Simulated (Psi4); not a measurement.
**Single-point calculation, with input and output: C₃H₄F₂**

System: C₃H₄F₂, SMILES CC(F)=CF.
Method: TPSS/cc-pVTZ, RKS (Psi4 1.11).

The geometry comes from this level: PBE0-D4/def2-TZVP.

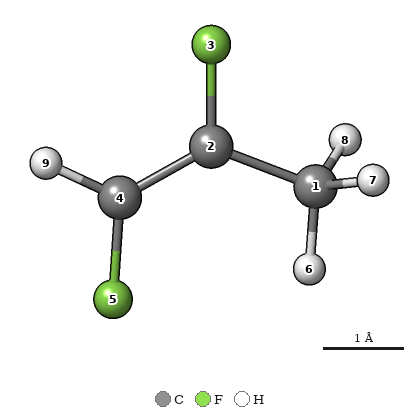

*The structure (ball-and-stick view, seen at a tilt; atoms are numbered from 1 in the order of the input).*

### Input (calc.in)
```
memory 1600 MB

molecule molecule1 {
  C     -0.083600    -0.905600    -0.707100
  C      0.463600     0.193800     0.110900
  F      1.803900     0.306600     0.067200
  C     -0.190800     1.061800     0.864700
  F     -1.525900     1.018200     0.962800
  H     -1.168900    -0.934100    -0.623300
  H      0.324300    -1.864700    -0.376800
  H      0.189000    -0.770100    -1.757300
  H      0.276900     1.847900     1.441900
  units angstrom
  symmetry c1
}

set basis cc-pVTZ
set puream true
set scf_type df
set dft_radial_points 50
set dft_spherical_points 194

energy('tpss')
```

Run on 1 thread of AMD EPYC (Zen 3), 176 GiB of memory available, shared host.

Run as:
```bash
psi4 -n 1 calc.in calc.out
```

### Log
```
Psi4 1.11 release

   => Loading Basis Set <=

    Name: CC-PVTZ
    Role: ORBITAL
    Keyword: BASIS

         ---------------------------------------------------------
                                   SCF
                              RKS Reference
                        1 Threads,   1525 MiB Core
         ---------------------------------------------------------

  ==> Geometry <==

    Molecular point group: c1
    Full point group: C1

    Geometry (in Angstrom), charge = 0, multiplicity = 1:

       Center              X                  Y                   Z               Mass
    ------------   -----------------  -----------------  -----------------  -----------------
         C           -0.175493717089    -1.259762351046    -0.982187560151    12.000000000000
         C            0.371706282911    -0.160362351046    -0.164187560151    12.000000000000
         F            1.712006282911    -0.047562351046    -0.207887560151    18.998403162730
         C           -0.282693717089     0.707637648954     0.589612439849    12.000000000000
         F           -1.617793717089     0.664037648954     0.687712439849    18.998403162730
         H           -1.260793717089    -1.288262351046    -0.898387560151     1.007825032230
         H            0.232406282911    -2.218862351046    -0.651887560151     1.007825032230
         H            0.097106282911    -1.124262351046    -2.032387560151     1.007825032230
         H            0.185006282911     1.493737648954     1.166812439849     1.007825032230

  Running in c1 symmetry.

  Rotational constants: A =      0.30234  B =      0.12722  C =      0.09107 [cm^-1]
  Rotational constants: A =   9063.84334  B =   3814.08041  C =   2730.08829 [MHz]
  Nuclear repulsion =  172.975178843140895

  Charge       = 0
  Multiplicity = 1
  Electrons    = 40
  Nalpha       = 20
  Nbeta        = 20

  ==> Algorithm <==

  SCF Algorithm Type is DF.
  DIIS enabled.
  MOM disabled.
  Fractional occupation disabled.
  Guess Type is SAD.
  Energy threshold   = 1.00e-06
  Density threshold  = 1.00e-06
  Integral threshold = 1.00e-12

  ==> Primary Basis <==

  Basis Set: CC-PVTZ
    Blend: CC-PVTZ
    Number of shells: 74
    Number of basis functions: 206
    Number of Cartesian functions: 235
    Spherical Harmonics?: true
    Max angular momentum: 3

  ==> DFT Potential <==

   => LibXC <=

    Version 7.1.2

   => Composite Functional: TPSS <=

    TPSS Meta-GGA XC Functional

    Deriv               =              1
    GGA                 =           TRUE
    Meta                =           TRUE

    Exchange Hybrid     =          FALSE
    MP2 Hybrid          =          FALSE

   => Exchange Functionals <=

    1.0000   XC_MGGA_X_TPSS

   => Correlation Functionals <=

    1.0000   XC_MGGA_C_TPSS

   => LibXC Density Thresholds  <==

    XC_MGGA_C_TPSS:  1.00E-15
    XC_MGGA_X_TPSS:  1.00E-15

   => Molecular Quadrature <=

    Radial Scheme          =       TREUTLER
    Pruning Scheme         =           NONE
    Nuclear Scheme         =       TREUTLER

    Blocking Scheme        =         OCTREE
    BS radius alpha        =              1
    Pruning alpha          =              1
    Radial Points          =             50
    Spherical Points       =            194
    Total Points           =          84474
    Total Blocks           =            712
    Max Points             =            256
    Max Functions          =            206
    Weights Tolerance      =       1.00E-15

   => Loading Basis Set <=

    Name: (CC-PVTZ AUX)
    Role: JKFIT
    Keyword: DF_BASIS_SCF

  ==> Integral Setup <==

  DFHelper Memory: AOs need 0.168 GiB; user supplied 0.168 GiB.
  SCF_SUBTYPE=INCORE selected. In-core MEM_DF algorithm will be used.
  Using in-core AOs.

  ==> MemDFJK: Density-Fitted J/K Matrices <==

    J tasked:                   Yes
    K tasked:                    No
    wK tasked:                   No
    Memory [MiB]:               172
    Algorithm:                 Core
    Schwarz Cutoff:           1E-12
    Mask sparsity (%):       3.4923
    Fitting Condition:        1E-10

   => Auxiliary Basis Set <=

  Basis Set: (CC-PVTZ AUX)
    Blend: CC-PVTZ-JKFIT
    Number of shells: 165
    Number of basis functions: 515
    Number of Cartesian functions: 620
    Spherical Harmonics?: true
    Max angular momentum: 4

  Cached 50.0% of DFT collocation blocks in 0.487 [GiB].

  Minimum eigenvalue in the overlap matrix is 4.3180683809E-04.
  Reciprocal condition number of the overlap matrix is 6.0834256404E-05.
    Using symmetric orthogonalization.

  ==> Pre-Iterations <==

  SCF Guess: Superposition of Atomic Densities via on-the-fly atomic UHF (no occupation information).

   -------------------------
    Irrep   Nso     Nmo
   -------------------------
     A        206     206
   -------------------------
    Total     206     206
   -------------------------

  ==> Iterations <==

                           Total Energy        Delta E     RMS |[F,P]|

   @DF-RKS iter SAD:  -316.06938457287163   -3.16069e+02   0.00000e+00
   @DF-RKS iter   1:  -316.17206471309072   -1.02680e-01   4.21873e-03 DIIS/ADIIS
   @DF-RKS iter   2:  -315.93862043530515    2.33444e-01   4.98620e-03 DIIS/ADIIS
   @DF-RKS iter   3:  -316.50513815716806   -5.66518e-01   1.23782e-03 DIIS/ADIIS
   @DF-RKS iter   4:  -316.52427923368060   -1.91411e-02   5.71414e-04 DIIS/ADIIS
   @DF-RKS iter   5:  -316.52954256822005   -5.26333e-03   2.30391e-04 DIIS/ADIIS
   @DF-RKS iter   6:  -316.53046304614537   -9.20478e-04   6.51196e-05 DIIS
   @DF-RKS iter   7:  -316.53052433645610   -6.12903e-05   7.48402e-06 DIIS
   @DF-RKS iter   8:  -316.53052509299113   -7.56535e-07   3.73864e-06 DIIS
   @DF-RKS iter   9:  -316.53052534973790   -2.56747e-07   8.95343e-07 DIIS
  Energy and wave function converged.

  ==> Post-Iterations <==

   Electrons on quadrature grid:
      Ntotal   =   40.0000396736 ; deviation = 3.967e-05

    Orbital Energies [Eh]
    ---------------------

    Doubly Occupied:

       1A    -24.422897     2A    -24.420057     3A    -10.068867
       4A    -10.059423     5A    -10.003067     6A     -1.154899
       7A     -1.150269     8A     -0.743434     9A     -0.664711
      10A     -0.546500    11A     -0.496239    12A     -0.478517
      13A     -0.436190    14A     -0.417535    15A     -0.399344
      16A     -0.375104    17A     -0.370746    18A     -0.352541
      19A     -0.317178    20A     -0.213260

    Virtual:

      21A     -0.007273    22A      0.036435    23A      0.050022
      24A      0.073289    25A      0.096135    26A      0.103919
      27A      0.150681    28A      0.176711    29A      0.233141
      30A      0.238627    31A      0.256494    32A      0.298431
      33A      0.309688    34A      0.336664    35A      0.371617
      36A      0.378242    37A      0.409627    38A      0.419359
      39A      0.434257    40A      0.450173    41A      0.465191
      42A      0.484272    43A      0.495467    44A      0.552110
      45A      0.569169    46A      0.587061    47A      0.618780
      48A      0.643903    49A      0.736716    50A      0.763701
      51A      0.784857    52A      0.815137    53A      0.826195
      54A      0.835289    55A      0.863851    56A      0.882266
      57A      0.923613    58A      0.934069    59A      0.970596
      60A      0.975322    61A      1.003558    62A      1.045290
      63A      1.084162    64A      1.118256    65A      1.122637
      66A      1.123227    67A      1.181200    68A      1.200787
      69A      1.210540    70A      1.276872    71A      1.297455
      72A      1.312551    73A      1.375165    74A      1.390936
      75A      1.445685    76A      1.505682    77A      1.574909
      78A      1.643475    79A      1.746006    80A      1.756694
      81A      1.879744    82A      1.932332    83A      1.955241
      84A      1.983855    85A      1.985683    86A      2.051770
      87A      2.147722    88A      2.192090    89A      2.239868
      90A      2.255401    91A      2.273614    92A      2.294459
      93A      2.319518    94A      2.388998    95A      2.394606
      96A      2.433761    97A      2.524212    98A      2.544884
      99A      2.550687   100A      2.630010   101A      2.644212
     102A      2.707343   103A      2.770712   104A      2.777315
     105A      2.801653   106A      2.820518   107A      2.849803
     108A      2.867316   109A      2.877211   110A      2.884807
     111A      2.923546   112A      2.934222   113A      3.006285
     114A      3.016010   115A      3.020025   116A      3.058476
     117A      3.096449   118A      3.138755   119A      3.144825
     120A      3.218202   121A      3.240493   122A      3.283042
     123A      3.327909   124A      3.340019   125A      3.399509
     126A      3.426292   127A      3.440226   128A      3.452279
     129A      3.468725   130A      3.484824   131A      3.512431
     132A      3.559943   133A      3.582420   134A      3.674871
     135A      3.685560   136A      3.721515   137A      3.778654
     138A      3.849551   139A      3.891514   140A      3.908749
     141A      3.911746   142A      3.957761   143A      4.009730
     144A      4.054100   145A      4.098264   146A      4.107467
     147A      4.155204   148A      4.186444   149A      4.258344
     150A      4.332293   151A      4.341074   152A      4.350496
     153A      4.427321   154A      4.542552   155A      4.623546
     156A      4.669445   157A      4.673663   158A      4.719973
     159A      4.859379   160A      4.886952   161A      4.951679
     162A      4.986719   163A      5.003603   164A      5.055722
     165A      5.120749   166A      5.222853   167A      5.270864
     168A      5.278253   169A      5.310230   170A      5.382288
     171A      5.425729   172A      5.589361   173A      5.659907
     174A      5.905461   175A      5.906316   176A      6.024437
     177A      6.043838   178A      6.862061   179A      6.863736
     180A      6.868089   181A      6.875084   182A      6.977540
     183A      6.978551   184A      7.018727   185A      7.027820
     186A      7.228451   187A      7.252622   188A      7.264528
     189A      7.289324   190A      7.505514   191A      7.785077
     192A      8.267322   193A      8.290742   194A      8.304085
     195A      8.361442   196A      8.514691   197A      8.708312
     198A      8.725965   199A      8.886272   200A      8.902605
     201A      8.981380   202A      9.670412   203A     11.340941
     204A     11.466927   205A     13.280528   206A     13.794452

    Final Occupation by Irrep:
              A
    DOCC [    20 ]
    NA   [    20 ]
    NB   [    20 ]

  @DF-RKS Final Energy:  -316.53052534973790

   => Energetics <=

    Nuclear Repulsion Energy =            172.9751788431408954
    One-Electron Energy =                -778.3001004121842925
    Two-Electron Energy =                 327.5553288499168048
    DFT Exchange-Correlation Energy =     -38.7609326306112720
    Empirical Dispersion Energy =           0.0000000000000000
    VV10 Nonlocal Energy =                  0.0000000000000000
    Total Energy =                       -316.5305253497378999

Computation Completed

Properties will be evaluated at   0.000000,   0.000000,   0.000000 [a0]

Properties computed using the SCF density matrix

 Multipole Moments:

 ------------------------------------------------------------------------------------
     Multipole            Electronic (a.u.)      Nuclear  (a.u.)        Total (a.u.)
 ------------------------------------------------------------------------------------

 L = 1.  Multiply by 2.5417464519 to convert [e a0] to [Debye]
 Dipole X            :          0.7420765           -0.7884857           -0.0464092
 Dipole Y            :          3.3257772           -3.5230052           -0.1972279
 Dipole Z            :          2.5655322           -2.7174307           -0.1518986
 Magnitude           :                                                    0.2532308

 ------------------------------------------------------------------------------------

	total time  =         19 seconds =       0.32 minutes

    Psi4 run time: 0:00:19.23
```

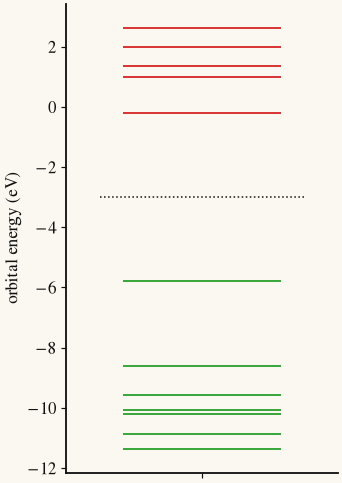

*Orbital energies near the frontier; the dotted line parts filled from empty levels, and levels within 0.02 eV of each other stand side by side.*

Highest filled −5.80 eV, lowest empty −0.20 eV, 5.60 eV apart.

### Summary

| quantity | value |
| --- | --- |
| outcome | converged |
| total energy | −316.530525 hartree |
| basis functions | 206 |
| HOMO | −5.80 eV |
| LUMO | −0.20 eV |
| dipole moment | 0.64 D |
| wall time | 20 s |
| peak memory | 0.87 GiB |
